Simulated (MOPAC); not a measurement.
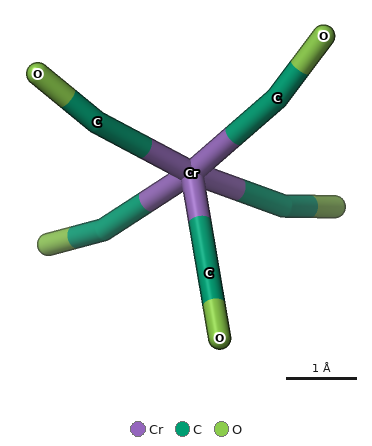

The structure (stick view, seen at an oblique angle). Sticks mark near contacts. Bond lengths as drawn: C–Cr 1.83 to 1.87 Å and C–O 1.18 Å.

# Property calculation of C$_{5}$CrO$_{5}$ (charge −1)

System: C$_{5}$CrO$_{5}$, charge −1, multiplicity 2.
Method: PM6-D3H4X, unrestricted, dispersion D3H4X (MOPAC 23.2.5).

The geometry was optimised with PM6-D3H4X.

**Input (mol.mop)**
```
PM6-D3H4X DISP BONDS MULLIK CHARGE=-1 1SCF AUX(PRECISION=6) T=10M THREADS=1
C5CrO5
[O+]#[C-]->[Cr-](<-[C-]#[O+])(<-[C-]#[O+])(<-[C-]#[O+])<-[C-]#[O+]
Cr -0.011860 1 -0.008160 1 -0.183864 1
C -0.029982 1 -0.000266 1 1.648684 1
O -0.042004 1 0.004507 1 2.830901 1
C 1.851619 1 -0.029523 1 -0.319320 1
O 2.948818 1 -0.042933 1 -0.741779 1
C 0.010645 1 1.853232 1 -0.346269 1
O 0.027008 1 2.943815 1 -0.785438 1
C -1.872319 1 0.012437 1 -0.356702 1
O -2.960599 1 0.023575 1 -0.801697 1
C -0.031811 1 -1.870903 1 -0.330002 1
O -0.040898 1 -2.965697 1 -0.758779 1
```

Run as:
```bash
mopac mol.mop
```

**What the program printed**
```
MOPAC v23.2.5
PM6-D3H4X CALCULATION RESULTS

 *  PM6-D3H4   - CORRECT DISPERSION AND HYDROGEN BOND TERMS USING THE D3H4 METHOD
 *
 *
 *
 *                 CHARGE ON SYSTEM = -1
 *
 *
 *
 *  1SCF       - DO 1 SCF AND THEN STOP
 *  THREADS=1  - MULTI-THREADING NOT USED
 *  AUX        - OUTPUT AUXILIARY INFORMATION
 *  DISP       - PRINT DISPERSION AND HYDROGEN BOND ENERGIES
 *  BONDS      - FINAL BOND-ORDER MATRIX TO BE PRINTED
 *  MULLIK     - THE MULLIKEN ANALYSIS TO BE PERFORMED
PM6-D3H4X DISP BONDS MULLIK CHARGE=-1 1SCF AUX(PRECISION=6) T=10M THREADS=1
 C5CrO5
 [O+]#[C-]->[Cr-](<-[C-]#[O+])(<-[C-]#[O+])(<-[C-]#[O+])<-[C-]#[O+]
   ATOM   CHEMICAL          X               Y               Z
  NUMBER   SYMBOL      (ANGSTROMS)     (ANGSTROMS)     (ANGSTROMS)

     1      Cr         -0.01186000  *  -0.00816000  *  -0.18386400  *
     2       C         -0.02998200  *  -0.00026600  *   1.64868400  *
     3       O         -0.04200400  *   0.00450700  *   2.83090100  *
     4       C          1.85161900  *  -0.02952300  *  -0.31932000  *
     5       O          2.94881800  *  -0.04293300  *  -0.74177900  *
     6       C          0.01064500  *   1.85323200  *  -0.34626900  *
     7       O          0.02700800  *   2.94381500  *  -0.78543800  *
     8       C         -1.87231900  *   0.01243700  *  -0.35670200  *
     9       O         -2.96059900  *   0.02357500  *  -0.80169700  *
    10       C         -0.03181100  *  -1.87090300  *  -0.33000200  *
    11       O         -0.04089800  *  -2.96569700  *  -0.75877900  *

          CARTESIAN COORDINATES

    NO.       ATOM           X           Y           Z

     1        Cr         -0.0119     -0.0082     -0.1839
     2         C         -0.0300     -0.0003      1.6487
     3         O         -0.0420      0.0045      2.8309
     4         C          1.8516     -0.0295     -0.3193
     5         O          2.9488     -0.0429     -0.7418
     6         C          0.0106      1.8532     -0.3463
     7         O          0.0270      2.9438     -0.7854
     8         C         -1.8723      0.0124     -0.3567
     9         O         -2.9606      0.0236     -0.8017
    10         C         -0.0318     -1.8709     -0.3300
    11         O         -0.0409     -2.9657     -0.7588

           Empirical Formula: C5 O5 Cr  =    11 atoms

      MOLECULAR POINT GROUP   :   C4v

          UHF CALCULATION, NO. OF ALPHA ELECTRONS =   29
                           NO. OF BETA  ELECTRONS =   28

 -------------------------------------------------------------------------------
 PM6-D3H4X DISP BONDS MULLIK CHARGE=-1 1SCF AUX(PRECISION=6) T=10M THREADS=1
 C5CrO5
 [O+]#[C-]->[Cr-](<-[C-]#[O+])(<-[C-]#[O+])(<-[C-]#[O+])<-[C-]#[O+]

     1SCF WAS SPECIFIED, SO BFGS WAS NOT USED
     SCF FIELD WAS ACHIEVED

                              PM6-D3H4X CALCULATION

          FINAL HEAT OF FORMATION =       -197.24681 KCAL/MOL =    -825.28066 KJ/MOL

          TOTAL ENERGY            =     -52115.15024 KCAL/MOL = ELECTRONIC ENERGY + CORE-CORE REPULSION
          ENERGY OF ATOMS         =      51919.77338 KCAL/MOL
                              SUM =       -195.37686 KCAL/MOL
          DISPERSION ENERGY       =         -1.86995 KCAL/MOL
                              SUM =       -197.24681 KCAL/MOL = FINAL HEAT OF FORMATION

          TOTAL ENERGY            =      -2259.92681 EV
          ELECTRONIC ENERGY       =      -8468.55982 EV
          CORE-CORE REPULSION     =       6208.63301 EV
          COSMO AREA              =        180.50 SQUARE ANGSTROMS
          COSMO VOLUME            =        175.94 CUBIC ANGSTROMS

          IONIZATION POTENTIAL    =          2.159184 EV
          ALPHA SOMO LUMO (EV)    =         -2.159  4.677
          BETA  SOMO LUMO (EV)    =         -4.540  4.179
          NO. OF ALPHA ELECTRONS  =         29
          NO. OF BETA  ELECTRONS  =         28
          MOLECULAR WEIGHT        =        192.0480         POINT GROUP:  C4v

          MOLECULAR DIMENSIONS (Angstroms)

            Atom       Atom       Distance
            O     9    O     5     5.91009
            O     7    O    11     5.90996
            O     3    O     7     3.60321

          SCF CALCULATIONS        =          1

          WALL-CLOCK TIME         =      0.039 SECONDS
          COMPUTATION TIME        =      0.044 SECONDS

   ATOM   CHEMICAL          X               Y               Z
  NUMBER   SYMBOL      (ANGSTROMS)     (ANGSTROMS)     (ANGSTROMS)

     1      Cr         -0.01186000  *  -0.00816000  *  -0.18386400  *
     2       C         -0.02998200  *  -0.00026600  *   1.64868400  *
     3       O         -0.04200400  *   0.00450700  *   2.83090100  *
     4       C          1.85161900  *  -0.02952300  *  -0.31932000  *
     5       O          2.94881800  *  -0.04293300  *  -0.74177900  *
     6       C          0.01064500  *   1.85323200  *  -0.34626900  *
     7       O          0.02700800  *   2.94381500  *  -0.78543800  *
     8       C         -1.87231900  *   0.01243700  *  -0.35670200  *
     9       O         -2.96059900  *   0.02357500  *  -0.80169700  *
    10       C         -0.03181100  *  -1.87090300  *  -0.33000200  *
    11       O         -0.04089800  *  -2.96569700  *  -0.75877900  *

                             CARTESIAN COORDINATES

   1   Cr       -0.011860000    -0.008160000    -0.183864000
   2    C       -0.029982000    -0.000266000     1.648684000
   3    O       -0.042004000     0.004507000     2.830901000
   4    C        1.851619000    -0.029523000    -0.319320000
   5    O        2.948818000    -0.042933000    -0.741779000
   6    C        0.010645000     1.853232000    -0.346269000
   7    O        0.027008000     2.943815000    -0.785438000
   8    C       -1.872319000     0.012437000    -0.356702000
   9    O       -2.960599000     0.023575000    -0.801697000
  10    C       -0.031811000    -1.870903000    -0.330002000
  11    O       -0.040898000    -2.965697000    -0.758779000

           Empirical Formula: C5 O5 Cr  =    11 atoms

      MOLECULAR POINT GROUP   :   C4v

          ALPHA EIGENVALUES
 -29.05221 -29.05192 -28.71616 -28.69293 -28.31007 -16.79723 -16.71505 -16.08443
 -15.82553 -15.82538 -12.06976 -11.72996 -11.72977 -11.48344 -11.32864 -11.32837
 -11.12682 -10.96595 -10.94082 -10.94079 -10.10110  -9.40438  -8.74624  -7.74729
  -7.74707  -4.94404  -4.90138  -4.90124  -2.15918   4.67651   4.85264   4.85320
   5.23302   5.34604   5.34620   5.69933   5.73955   6.22942   6.24884   6.24889
   7.38256   7.66650   7.66665   7.81908   9.32127   9.35099   9.35101  10.03083
  10.07817

           BETA EIGENVALUES
 -28.90152 -28.90118 -28.60944 -28.54862 -28.20247 -16.66561 -16.62083 -16.03271
 -15.71032 -15.71013 -12.00789 -11.59174 -11.59151 -11.25896 -11.25870 -11.22358
 -10.92630 -10.89272 -10.88393 -10.88388  -9.87234  -9.34305  -8.56834  -7.62994
  -7.62973  -4.88134  -4.54030  -4.54007   4.17902   4.93664   4.93719   5.16128
   5.45954   5.45963   5.73717   5.91289   6.27115   6.42819   6.47947   6.47960
   7.38956   7.90521   7.90541   8.17559   9.47044   9.47047   9.59219  10.14524
  10.16973

              NET ATOMIC CHARGES AND DIPOLE CONTRIBUTIONS

  ATOM NO.   TYPE          CHARGE      No. of ELECS.   s-Pop       p-Pop       d-Pop
    1         Cr          -1.386266        7.3863     0.84731     0.65591     5.88305
    2          C           0.734556        3.2654     1.46899     1.79646
    3          O          -0.622983        6.6230     1.82267     4.80031
    4          C           0.642223        3.3578     1.48346     1.87432
    5          O          -0.573466        6.5735     1.81812     4.75534
    6          C           0.642011        3.3580     1.48349     1.87450
    7          O          -0.573405        6.5734     1.81812     4.75528
    8          C           0.642027        3.3580     1.48348     1.87449
    9          O          -0.573400        6.5734     1.81812     4.75528
   10          C           0.642158        3.3578     1.48348     1.87437
   11          O          -0.573456        6.5735     1.81812     4.75533
 DIPOLE           X         Y         Z       TOTAL
 POINT-CHG.    -0.023     0.010     2.651     2.651
 HYBRID         0.017    -0.007    -1.875     1.875
 SUM           -0.006     0.003     0.777     0.777

          ATOMIC ORBITAL ELECTRON POPULATIONS

     Atom    s        px        py        pz      x^2-y^2     xz        z^2       yz        xy
    1 Cr   0.84731   0.25070   0.25069   0.15452   0.67383   1.56443   0.58516   1.56474   1.49489
    2  C   1.46899   0.50009   0.50006   0.79630
    3  O   1.82267   1.66947   1.66949   1.46135
    4  C   1.48346   0.77997   0.49599   0.59836
    5  O   1.81812   1.48320   1.63922   1.63293
    6  C   1.48349   0.49603   0.77635   0.60212
    7  O   1.81812   1.63917   1.48531   1.63081
    8  C   1.48348   0.77511   0.49599   0.60339
    9  O   1.81812   1.48604   1.63919   1.63005
   10  C   1.48348   0.49596   0.77865   0.59976
   11  O   1.81812   1.63922   1.48397   1.63215

                    (SZ)    =    0.500000
                    (S**2)  =    0.762260

          ATOMIC ORBITAL SPIN POPULATIONS

    Atom   Total    s     px     py     pz   x^2-y^2  xz     z^2    yz     xy
         Atomic
    1 Cr  0.6348  0.520  0.000  0.000  0.055 -0.003 -0.001  0.063 -0.001 -0.000
    2  C -0.0018  0.033 -0.012 -0.012 -0.011
    3  O  0.0052  0.001 -0.008 -0.008  0.020
    4  C  0.0447  0.007 -0.013 -0.002  0.053
    5  O  0.0456  0.001 -0.002  0.002  0.044
    6  C  0.0449  0.007 -0.002 -0.013  0.053
    7  O  0.0457  0.001  0.002 -0.002  0.044
    8  C  0.0449  0.007 -0.013 -0.002  0.053
    9  O  0.0457  0.001 -0.002  0.002  0.044
   10  C  0.0448  0.007 -0.002 -0.013  0.053
   11  O  0.0456  0.001  0.002 -0.002  0.044

          BONDING CONTRIBUTION OF EACH ALPHA M.O.

  0.6702  0.6702  0.6606  0.6604  0.6476  0.3074  0.3190  0.2528  0.2302  0.2302
  0.6981  0.6079  0.6079  0.5685  0.6113  0.6113  0.5186  0.5713  0.5519  0.5519
  0.5143  0.6296  0.6153  0.5587  0.5587  0.5614  0.5000  0.5000  0.6327 -0.8520
 -0.7710 -0.7710 -0.9714 -0.7370 -0.7369 -0.7064 -0.6107 -0.8899 -0.8819 -0.8819
 -0.9571 -0.4736 -0.4736 -0.5894 -0.8954 -0.8535 -0.8535 -0.8366 -0.8750

          BONDING CONTRIBUTION OF EACH BETA  M.O.

  0.6811  0.6810  0.6746  0.6716  0.6605  0.3192  0.3263  0.2969  0.2357  0.2357
  0.7032  0.6539  0.6539  0.6177  0.6177  0.6443  0.6045  0.5770  0.5674  0.5674
  0.5876  0.6327  0.6821  0.5655  0.5655  0.5603  0.5081  0.5081 -0.6500 -0.7602
 -0.7602 -0.7556 -0.7293 -0.7293 -0.7121 -0.6632 -0.8941 -0.5275 -0.8689 -0.8689
 -0.9763 -0.4646 -0.4646 -0.5343 -0.8524 -0.8524 -0.8181 -0.8855 -0.8320

            (VALENCIES)   BOND ORDERS

     1 Cr     (5.909)     2  C 1.014     4  C 0.926    10  C 0.926     6  C 0.926     8  C 0.926     3  O 0.122
                          5  O 0.113     9  O 0.113     7  O 0.113    11  O 0.113

     2  C     (3.056)     3  O 1.866     1 Cr 1.014     4  C 0.027    10  C 0.027     8  C 0.027     6  C 0.027

     3  O     (2.049)     2  C 1.866     1 Cr 0.122

     4  C     (3.050)     5  O 1.924     1 Cr 0.926     6  C 0.029    10  C 0.029     2  C 0.027     8  C 0.023

     5  O     (2.107)     4  C 1.924     1 Cr 0.113

     6  C     (3.050)     7  O 1.924     1 Cr 0.926     8  C 0.029     4  C 0.029     2  C 0.027    10  C 0.023

     7  O     (2.107)     6  C 1.924     1 Cr 0.113

     8  C     (3.050)     9  O 1.924     1 Cr 0.926     6  C 0.029    10  C 0.029     2  C 0.027     4  C 0.023

     9  O     (2.107)     8  C 1.924     1 Cr 0.113

    10  C     (3.050)    11  O 1.924     1 Cr 0.926     8  C 0.029     4  C 0.029     2  C 0.027     6  C 0.023

    11  O     (2.107)    10  C 1.924     1 Cr 0.113

           MULLIKEN POPULATION ANALYSIS

        MULLIKEN POPULATIONS AND CHARGES

      NO.  ATOM   POPULATION      CHARGE
        1   Cr     6.577453     -0.577453
        2    C     3.365654      0.634346
        3    O     6.678932     -0.678932
        4    C     3.465047      0.534953
        5    O     6.629362     -0.629362
        6    C     3.465257      0.534743
        7    O     6.629298     -0.629298
        8    C     3.465242      0.534758
        9    O     6.629293     -0.629293
       10    C     3.465109      0.534891
       11    O     6.629353     -0.629353

 *                    *
 * JOB ENDED NORMALLY *
 *                    *

 TOTAL JOB TIME:             0.05 SECONDS

 == MOPAC DONE ==
```

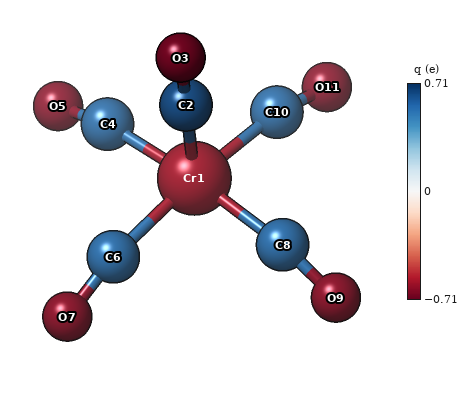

Mulliken charges, as the colour of each atom (ball-and-stick view, seen at a tilt; atoms are numbered from 1 in the order of the input). By element: Cr −0.58, C +0.53 to +0.63 and O −0.68 to −0.63 e.

**Results in brief**

| quantity | value |
| --- | --- |
| outcome | converged |
| total energy | −83.050778 hartree |
| dispersion energy | −0.002980 hartree |
| heat of formation | −197.25 kcal/mol |
| basis functions | 49 |
| ⟨S²⟩ | 0.762 |
| hardware | 1 thread of Arm Neoverse N1, 98 GiB of memory available, shared host |
| peak memory | 0.077 GiB |

**Notes**

MOPAC's energies along a path are heats of formation.
